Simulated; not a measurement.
# GdSnRh: geometry relaxation (part 1 of 4)

GdSnRh (disordered cell, 18 atoms in the cell), computed with DFT PBE, scalar-relativistic, plane waves, PAW, spin-polarised.

It belongs to a series of runs on one base structure; here: the quenched cell relaxed, volume free. Figures and captions count atoms from 1; the log counts them from 0 in places.

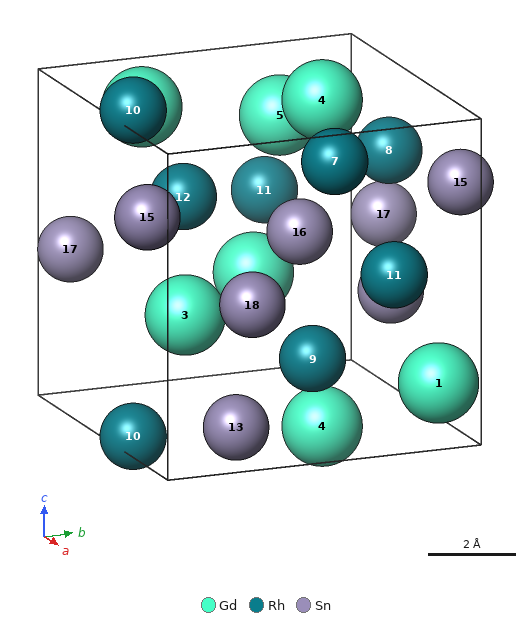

The structure as given in the input (spheres-only view of the cell of the calculation, seen slightly off an axis; atoms are numbered from 1 in the order of the input). An atom can appear more than once, as a periodic image.

Results in brief

```json
{"quantity": "outcome", "value": "converged"}
{"quantity": "electrons treated", "value": "294"}
{"quantity": "free energy", "value": "−130565.4338 eV"}
{"quantity": "Fermi energy", "value": "13.089 eV"}
{"quantity": "gap on the k-point mesh", "value": "0.42 eV"}
{"quantity": "net moment of the cell", "value": "44.00 μB"}
{"quantity": "integrated absolute moment", "value": "44.79 μB"}
{"quantity": "pressure", "value": "0.00 GPa"}
{"quantity": "final volume", "value": "449.63 Å³"}
{"quantity": "largest force (length of the vector) at the end", "value": "0.041 eV/Å"}
{"quantity": "hardware", "value": "8 threads of Arm Neoverse V2, 24 GiB of memory available, shared host"}
{"quantity": "wall time", "value": "55 s (CPU time 6.7 min)"}
{"quantity": "peak memory", "value": "1 GiB"}
```

Remarks

The k-point mesh is coarse (a preliminary or cheap run), so energies and forces are approximate. The electronic state found may not be the lowest one. So coarse a mesh can miss the band edges, so the true gap of this method can be much smaller, or zero.

The input
```yaml
crystal:
  lattice:
    - [7.8113955055, 0.0, 0.0]
    - [0.0, 7.8113955055, 0.0]
    - [0.0, 0.0, 7.8113955055]
  atoms:
    - { symbol: Gd, position: [0.9578664412, 0.881550249, 0.1918907484], spin: 7.67 }
    - { symbol: Gd, position: [0.2253174294, 0.2376888228, 0.9168532229], spin: 7.67 }
    - { symbol: Gd, position: [0.515923496, 0.2561652428, 0.3526169017], spin: 7.67 }
    - { symbol: Gd, position: [0.598370919, 0.6589255314, 0.9900097319], spin: 7.67 }
    - { symbol: Gd, position: [0.227482419, 0.6764930911, 0.8447977412], spin: 7.67 }
    - { symbol: Gd, position: [0.2356516193, 0.5897069644, 0.3743664418], spin: 7.67 }
    - { symbol: Rh, position: [0.9349394544, 0.5596971646, 0.8997156967] }
    - { symbol: Rh, position: [0.4610684903, 0.928868038, 0.7704792455] }
    - { symbol: Rh, position: [0.7943486279, 0.5470853921, 0.2603244711] }
    - { symbol: Rh, position: [0.5918086273, 0.0582416551, 0.0219032062] }
    - { symbol: Rh, position: [0.0129163244, 0.7173575605, 0.5555822414] }
    - { symbol: Rh, position: [0.414118112, 0.2920238386, 0.6853531657] }
    - { symbol: Sn, position: [0.8686581327, 0.2721106082, 0.098300475] }
    - { symbol: Sn, position: [0.606847177, 0.874704648, 0.3848384751] }
    - { symbol: Sn, position: [0.9067404871, 0.9731270457, 0.7846928798] }
    - { symbol: Sn, position: [0.6686322045, 0.5580270738, 0.6156294473] }
    - { symbol: Sn, position: [0.2076935874, 0.0170411161, 0.4997832842] }
    - { symbol: Sn, position: [0.9305294496, 0.2987555427, 0.4875211186] }
basis:
  ecutwfc: 420
kpoints:
  mp_grid: { grid: [1, 1, 1] }
hamiltonian:
  xc: pbe
scf:
  occupations: { method: gaussian, width: 0.05 }
  lower_state_search: "off"
output:
  forces: true
  stress: true
  eigenvalues: true
  populations: true
magnetization:
  spin_polarized: true
relax:
  adjacent_minimum: "off"
  f_tol: 0.05
  max_steps: 45
  cell: { stress_tol: 0.3, fix: [shape] }
```

Launch command:
```bash
dft run input.yaml --threads 8 --pin off --max-ram 14336MiB --backend cpu --events-out ev --progress --plain --runs-dir out
```

Output
```
Gd: projections on atomic orbitals take those of the free atom [Kr 4d10] 4f7 5s2 5p6 5d1 6s2, of charge +0.00 (hamiltonian.pseudopotentials.projection_atoms); the dataset's partial waves leave at most 2.5e-4 of an orbital's norm unspanned inside its sphere
Engine: dft, aarch64-unknown-linux-gnu
Pseudopotentials: kind: paw
Pseudopotential: Gd, paw, valence charge 18, recommended cutoff 420 eV (normal), Gd.paw
Pseudopotential: Rh, paw, valence charge 17, recommended cutoff 420 eV (normal), Rh.paw
Pseudopotential: Sn, paw, valence charge 14, recommended cutoff 420 eV (normal), Sn.paw
Functional definition: PBE
  parameter kappa = 0.804
  parameter beta = 0.06672455060314922
  exchange = pbe_x(kappa = kappa, mu = beta*pi^2/3)
  correlation = pbe_c(beta = beta)
Crystal: 18 atoms, lattice volume = 476.635 Å³
Basis set: ecut = 420 eV, 9315 PW (Γ), exchange–correlation on 108×108×108 points (8 copies of the dense FFT grid, shifted against one another)
Bands: 205, of which v1, the nominal top of the filled ones, is band 147 counted from 1 (146 counted from 0)
Symmetry: 1 space group operations
Space group: P1 (ITA 1), of the structure as read, at distance tolerance 7.8e-5 Å
Magnetic group: BNS 1.1 (UNI 1), of the structure as read, at distance tolerance 7.8e-5 Å
k-points: 1
Non-local potential: Gd, projectors of the file, l = 0: 3, l = 1: 2, l = 2: 2, l = 3: 3
Non-local potential: Rh, projectors of the file, l = 0: 3, l = 1: 2, l = 2: 2, l = 3: 1
Non-local potential: Sn, projectors of the file, l = 0: 2, l = 1: 2, l = 2: 2, l = 3: 2
PAW form: soft (Blöchl's): semilocal exchange-correlation on the pseudo side does not see the compensation charge
PAW one-centre angular grid: Gd, 590 points (default); XC on 64 Gauss nodes
PAW one-centre angular grid: Rh, 590 points (default); XC on 64 Gauss nodes
PAW one-centre angular grid: Sn, 590 points (default); XC on 64 Gauss nodes
Initial density: superposition of atomic densities (chi_scale 0.1, normalization cell, long waves kept (reshape's long-wave potential 0.14 eV rms))
Starting moments: Σ|m| = 46.02 μB on 6 of 18 sites
Initial wavefunctions: pseudopotential atomic-orbital guess
Functional: x = pbe(κ = 0.804, μ = 0.2195149727645171), c = pbe(β = 0.06672455060314922)
SCF iter   1: F=—  HF=-130729.726872 eV  |F-HF|=—  |Δ(HF+E_count)|=         —  Δρ=5.66e-1 (↑2.35e-1 ↓5.66e-1)  dr2=4.95e3  dr2_m=1.80e2  M=9.308 μB ∫|m|=10.185 μB  β_m=0.02  ethr=3.10e-3  ⟨swp⟩=6.0  Hψ=1418  notcnv=0
Mixer restart at iter 1: flushing history
preconditioner: auto → Kerker (q_TF=auto, 2.517 Å⁻¹)  [metal: Δε(μ)=0.019 eV  Ē_g=13.121 eV  σ=0.050 eV  W_gap=0.21  n_scr=122 (ndim 8)  ℏωp=26.0 eV  f_vac=0.002  D(μ)=26.73/eV (n_scr^D=250)]
spin=Collinear: Kerker preconditioning applied to the charge; magnetization (m = ρ↑ − ρ↓) channel mixes plain (no charge-response kernel on spin).
SCF iter   2: F=—  HF=-130637.971873 eV  |F-HF|=—  |Δ(HF+E_count)|=    9.18e1  Δρ=4.67e-1 (↑2.17e-1 ↓4.67e-1)  dr2=3.81e3  dr2_m=1.16e2  M=13.355 μB ∫|m|=14.374 μB  β_m=0.03  ethr=3.10e-3  ⟨swp⟩=3.0  Hψ=803  notcnv=0  defer=62
Mixer restart at iter 2: flushing history
SCF iter   3: F=—  HF=-130587.490482 eV  |F-HF|=—  |Δ(HF+E_count)|=    5.05e1  Δρ=2.38e-1 (↑1.72e-1 ↓2.38e-1)  dr2=1.27e3  dr2_m=6.30e1  M=33.964 μB ∫|m|=36.309 μB  β_m=0.03  ethr=3.10e-3  ⟨swp⟩=3.0  Hψ=715  notcnv=0  defer=64
Mixer restart at iter 3: flushing history
SCF iter   4: F=—  HF=-130575.916274 eV  |F-HF|=—  |Δ(HF+E_count)|=    1.16e1  Δρ=1.59e-1 (↑1.50e-1 ↓1.59e-1)  dr2=4.83e2  dr2_m=6.28e1  M=40.118 μB ∫|m|=43.325 μB  β_m=0.01  ethr=3.10e-3  ⟨swp⟩=2.5  Hψ=578  notcnv=0  defer=64
Mixer restart at iter 4: flushing history
SCF iter   5: F=—  HF=-130574.107212 eV  |F-HF|=—  |Δ(HF+E_count)|=    1.81e0  Δρ=1.60e-1 (↑1.45e-1 ↓1.60e-1)  dr2=3.61e2  dr2_m=7.16e1  M=42.628 μB ∫|m|=45.203 μB  β_m=0.15  ethr=3.10e-3  ⟨swp⟩=2.5  Hψ=456  notcnv=0  defer=59
Mixer restart at iter 5: flushing history
SCF iter   6: F=—  HF=-130567.064810 eV  |F-HF|=—  |Δ(HF+E_count)|=    7.04e0  Δρ=1.56e-1 (↑1.23e-1 ↓1.56e-1)  dr2=2.12e2  dr2_m=6.74e1  M=43.967 μB ∫|m|=46.492 μB  β_m=0.14  ethr=3.10e-3  ⟨swp⟩=3.5  Hψ=489  notcnv=0  defer=59
Mixer restart at iter 6: flushing history
SCF iter   7: F=—  HF=-130562.221603 eV  |F-HF|=—  |Δ(HF+E_count)|=    4.84e0  Δρ=1.40e-1 (↑1.06e-1 ↓1.40e-1)  dr2=1.56e2  dr2_m=5.36e1  M=43.804 μB ∫|m|=46.183 μB  β_m=0.20  ethr=3.10e-3  ⟨swp⟩=2.0  Hψ=524  notcnv=0  defer=61
Mixer restart at iter 7: flushing history
SCF iter   8: F=—  HF=-130556.701054 eV  |F-HF|=—  |Δ(HF+E_count)|=    5.52e0  Δρ=1.16e-1 (↑8.47e-2 ↓1.16e-1)  dr2=1.01e2  dr2_m=3.67e1  M=43.219 μB ∫|m|=45.548 μB  β_m=0.31  ethr=3.10e-3  ⟨swp⟩=3.0  Hψ=436  notcnv=0  defer=61
Mixer restart at iter 8: flushing history
SCF iter   9: F=—  HF=-130551.118683 eV  |F-HF|=—  |Δ(HF+E_count)|=    5.58e0  Δρ=8.62e-2 (↑5.99e-2 ↓8.62e-2)  dr2=5.87e1  dr2_m=1.94e1  M=42.409 μB ∫|m|=44.775 μB  β_m=1.00  ethr=3.10e-3  ⟨swp⟩=3.0  Hψ=585  notcnv=0  defer=60
SCF iter  10: F=—  HF=-130543.044582 eV  |F-HF|=—  |Δ(HF+E_count)|=    8.07e0  Δρ=2.43e-2 (↑1.50e-2 ↓2.43e-2)  dr2=2.42e1  dr2_m=4.17e-1  M=41.599 μB ∫|m|=42.637 μB  β_m=0.30  ethr=3.10e-3  ⟨swp⟩=4.0  Hψ=727  notcnv=0  defer=60
SCF iter  11: F=—  HF=-130553.307530 eV  |F-HF|=—  |Δ(HF+E_count)|=    1.03e1  Δρ=2.91e-2 (↑1.32e-2 ↓2.91e-2)  dr2=8.76e0  dr2_m=9.40e-1  M=43.207 μB ∫|m|=44.244 μB  β_m=1.00  ethr=3.10e-3  ⟨swp⟩=3.5  Hψ=796  notcnv=0  defer=56
SCF iter  12: F=—  HF=-130555.933341 eV  |F-HF|=—  |Δ(HF+E_count)|=    2.63e0  Δρ=1.02e-2 (↑9.70e-3 ↓1.02e-2)  dr2=3.04e0  dr2_m=3.33e-2  M=43.698 μB ∫|m|=44.379 μB  β_m=0.30  ethr=2.98e-3  ⟨swp⟩=2.5  Hψ=815  notcnv=0  defer=56
SCF iter  13: F=—  HF=-130558.957167 eV  |F-HF|=—  |Δ(HF+E_count)|=    3.02e0  Δρ=8.74e-3 (↑6.34e-3 ↓8.74e-3)  dr2=1.29e0  dr2_m=5.99e-2  M=43.861 μB ∫|m|=44.596 μB  β_m=1.00  ethr=1.03e-3  ⟨swp⟩=3.5  Hψ=584  notcnv=0  defer=56
SCF iter  14: F=—  HF=-130560.228973 eV  |F-HF|=—  |Δ(HF+E_count)|=    1.27e0  Δρ=4.50e-3 (↑4.50e-3 ↓3.95e-3)  dr2=4.97e-1  dr2_m=7.73e-3  M=43.975 μB ∫|m|=44.690 μB  β_m=0.30  ethr=4.38e-4  ⟨swp⟩=2.0  Hψ=531  notcnv=0  defer=56
SCF iter  15: F=—  HF=-130560.981007 eV  |F-HF|=—  |Δ(HF+E_count)|=   7.52e-1  Δρ=2.61e-3 (↑1.57e-3 ↓2.61e-3)  dr2=7.46e-2  dr2_m=1.09e-2  M=43.953 μB ∫|m|=44.632 μB  β_m=0.30  ethr=1.69e-4  ⟨swp⟩=3.0  Hψ=715  notcnv=0  defer=56
Mixer restart at iter 15: flushing history
spin-set hold released at iteration 15 (site moments contracting): the magnetisation degrees of freedom join the quasi-Newton model from the next iteration; the mixer history was flushed
SCF iter  16: F=—  HF=-130561.382978 eV  |F-HF|=—  |Δ(HF+E_count)|=   4.02e-1  Δρ=1.75e-3 (↑1.44e-3 ↓1.75e-3)  dr2=3.89e-2  dr2_m=7.11e-3  M=43.979 μB ∫|m|=44.660 μB  β_m=0.65  ethr=2.54e-5  ⟨swp⟩=2.0  Hψ=636  notcnv=0  defer=56
SCF iter  17: F=—  HF=-130561.890793 eV  |F-HF|=—  |Δ(HF+E_count)|=   5.08e-1  Δρ=1.27e-2 (↑3.67e-3 ↓1.27e-2)  dr2=1.82e0  dr2_m=1.29e-1  M=43.978 μB ∫|m|=44.591 μB  β_m=0.42  ethr=1.32e-5  ⟨swp⟩=3.5  Hψ=759  notcnv=0  defer=56
SCF iter  18: F=—  HF=-130561.797804 eV  |F-HF|=—  |Δ(HF+E_count)|=   9.30e-2  Δρ=1.62e-3 (↑6.83e-4 ↓1.62e-3)  dr2=2.75e-2  dr2_m=2.81e-3  M=43.999 μB ∫|m|=44.724 μB  β_m=0.37  ethr=1.32e-5  ⟨swp⟩=2.5  Hψ=795  notcnv=0  defer=56
SCF iter  19: F=—  HF=-130561.794694 eV  |F-HF|=—  |Δ(HF+E_count)|=   3.11e-3  Δρ=7.78e-4 (↑5.38e-4 ↓7.78e-4)  dr2=1.03e-2  dr2_m=1.13e-3  M=43.999 μB ∫|m|=44.717 μB  β_m=0.60  ethr=9.36e-6  ⟨swp⟩=2.0  Hψ=424  notcnv=0  defer=56
SCF iter  20: F=—  HF=-130561.794712 eV  |F-HF|=—  |Δ(HF+E_count)|=   1.75e-5  Δρ=4.22e-4 (↑3.60e-4 ↓4.22e-4)  dr2=5.01e-3  dr2_m=3.21e-4  M=44.000 μB ∫|m|=44.722 μB  β_m=0.78  ethr=3.49e-6  ⟨swp⟩=2.0  Hψ=455  notcnv=0  defer=56
SCF iter  21: F=—  HF=-130561.795177 eV  |F-HF|=—  |Δ(HF+E_count)|=   4.65e-4  Δρ=5.72e-4 (↑3.31e-4 ↓5.72e-4)  dr2=7.47e-3  dr2_m=1.55e-4  M=44.000 μB ∫|m|=44.729 μB  β_m=0.60  ethr=1.70e-6  ⟨swp⟩=2.0  Hψ=605  notcnv=0  defer=56
SCF iter  22: F=—  HF=-130561.794725 eV  |F-HF|=—  |Δ(HF+E_count)|=   4.51e-4  Δρ=3.84e-4 (↑9.45e-5 ↓3.84e-4)  dr2=1.38e-3  dr2_m=1.55e-4  M=44.000 μB ∫|m|=44.735 μB  β_m=0.60  ethr=1.70e-6  ⟨swp⟩=2.0  Hψ=492  notcnv=0  defer=56
SCF iter  23: F=—  HF=-130561.794664 eV  |F-HF|=—  |Δ(HF+E_count)|=   6.10e-5  Δρ=2.70e-4 (↑8.65e-5 ↓2.70e-4)  dr2=9.58e-4  dr2_m=6.82e-5  M=44.000 μB ∫|m|=44.731 μB  β_m=0.66  ethr=4.69e-7  ⟨swp⟩=2.0  Hψ=381  notcnv=0  defer=56
SCF iter  24: F=—  HF=-130561.794625 eV  |F-HF|=—  |Δ(HF+E_count)|=   3.96e-5  Δρ=1.36e-4 (↑5.45e-5 ↓1.36e-4)  dr2=2.35e-4  dr2_m=1.27e-5  M=44.000 μB ∫|m|=44.732 μB  β_m=0.60  ethr=3.26e-7  ⟨swp⟩=2.0  Hψ=438  notcnv=0  defer=56
SCF iter  25: F=—  HF=-130561.794594 eV  |F-HF|=—  |Δ(HF+E_count)|=   3.04e-5  Δρ=7.18e-5 (↑4.45e-5 ↓7.18e-5)  dr2=8.47e-5  dr2_m=3.67e-6  M=44.000 μB ∫|m|=44.733 μB  β_m=0.51  ethr=8.01e-8  ⟨swp⟩=2.0  Hψ=474  notcnv=0  defer=56
SCF iter  26: F=—  HF=-130561.795726 eV  |F-HF|=—  |Δ(HF+E_count)|=   1.13e-3  Δρ=3.65e-5 (↑1.78e-5 ↓3.65e-5)  dr2=1.92e-5  dr2_m=1.24e-6  M=44.000 μB ∫|m|=44.732 μB  β_m=0.49  ethr=2.88e-8  ⟨swp⟩=2.0  Hψ=583  notcnv=0  defer=56
SCF iter  27: F=—  HF=-130561.795725 eV  |F-HF|=—  |Δ(HF+E_count)|=   8.51e-7  Δρ=1.57e-5 (↑1.35e-5 ↓1.57e-5)  dr2=4.06e-6  dr2_m=5.05e-7  M=44.000 μB ∫|m|=44.732 μB  β_m=0.61  ethr=6.54e-9  ⟨swp⟩=2.0  Hψ=452  notcnv=0  defer=56
SCF iter  28: F=—  HF=-130561.795726 eV  |F-HF|=—  |Δ(HF+E_count)|=   8.85e-7  Δρ=1.29e-5 (↑9.43e-6 ↓1.29e-5)  dr2=3.02e-6  dr2_m=1.80e-7  M=44.000 μB ∫|m|=44.731 μB  β_m=0.62  ethr=1.38e-9  ⟨swp⟩=2.0  Hψ=598  notcnv=0  defer=56
SCF iter  29: F=—  HF=-130561.795726 eV  |F-HF|=—  |Δ(HF+E_count)|=   2.59e-7  Δρ=1.34e-5 (↑7.65e-6 ↓1.34e-5)  dr2=3.09e-6  dr2_m=1.33e-7  M=44.000 μB ∫|m|=44.731 μB  β_m=0.53  ethr=1.03e-9  ⟨swp⟩=2.0  Hψ=537  notcnv=0  defer=56
SCF iter  30: F=—  HF=-130561.795726 eV  |F-HF|=—  |Δ(HF+E_count)|=   1.90e-7  Δρ=4.18e-6 (↑3.32e-6 ↓4.18e-6)  dr2=3.25e-7  dr2_m=2.64e-8  M=44.000 μB ∫|m|=44.731 μB  β_m=0.53  ethr=1.03e-9  ⟨swp⟩=2.0  Hψ=469  notcnv=0  defer=56
SCF iter  31: F=—  HF=-130561.795726 eV  |F-HF|=—  |Δ(HF+E_count)|=   1.43e-8  Δρ=4.20e-6 (↑2.46e-6 ↓4.20e-6)  dr2=2.50e-7  dr2_m=1.72e-8  M=44.000 μB ∫|m|=44.731 μB  β_m=0.55  ethr=1.11e-10  ⟨swp⟩=2.0  Hψ=479  notcnv=0  defer=56
SCF iter  32: F=—  HF=-130561.795726 eV  |F-HF|=—  |Δ(HF+E_count)|=   8.72e-9  Δρ=3.15e-6 (↑1.15e-6 ↓3.15e-6)  dr2=1.29e-7  dr2_m=9.10e-9  M=44.000 μB ∫|m|=44.731 μB  β_m=0.55  ethr=8.50e-11  ⟨swp⟩=2.0  Hψ=598  notcnv=0  defer=56
SCF iter  33: F=-130561.795726 eV  HF=-130561.795726 eV  |F-HF|=6.57e-8  |Δ(HF+E_count)|=  6.26e-10  Δρ=1.62e-6 (↑1.62e-6 ↓1.34e-6)  dr2=7.93e-8  dr2_m=2.01e-9  M=44.000 μB ∫|m|=44.731 μB  ethr=3.40e-11  ⟨swp⟩=12.0  Hψ=1838  notcnv=0
SCF 1 converged in 33 iterations: F = -130561.795726 eV  dr2 = 7.93e-8
  greatest PAW one-centre occupation: 1.000 electrons in one spin orbital (limit 2), on the Rh atom at site 7 (counted from 0), in its partial waves of l = 0
relax step   1: F+E_penalty+E_count = -130561.79572621 eV  Δ(F+E_penalty+E_count) = +0.000e0 eV  max|allowed force component| = 1.510e0 eV/Å  Δτ_max = 0.0000 Å  P = -3.186 GPa  Ω = 476.635 Å³  fix = [alpha, beta, gamma, b/a, c/a]  reactions: b/a -1.129, c/a -0.973 GPa; alpha -0.851, beta +0.749, gamma +0.490 GPa/rad  (33 SCF iters, dr2 threshold 1.00e-7 eV, accepted)
Crystal: 18 atoms, lattice volume = 451.175 Å³
Basis set: ecut = 420 eV, 8829 PW (Γ), exchange–correlation on 108×108×108 points (8 copies of the dense FFT grid, shifted against one another)
Initial density: handed on by an earlier stage of this run
Starting moments: Σ|m| = 46.02 μB on 6 of 18 sites; this step starts from the density that it was given
Initial wavefunctions: those handed on with the density
iter 1 solved again at ethr=1.07e-3 eV; its pass at ethr=3.10e-3 eV (dr2=3.13e0 eV) is discarded
```
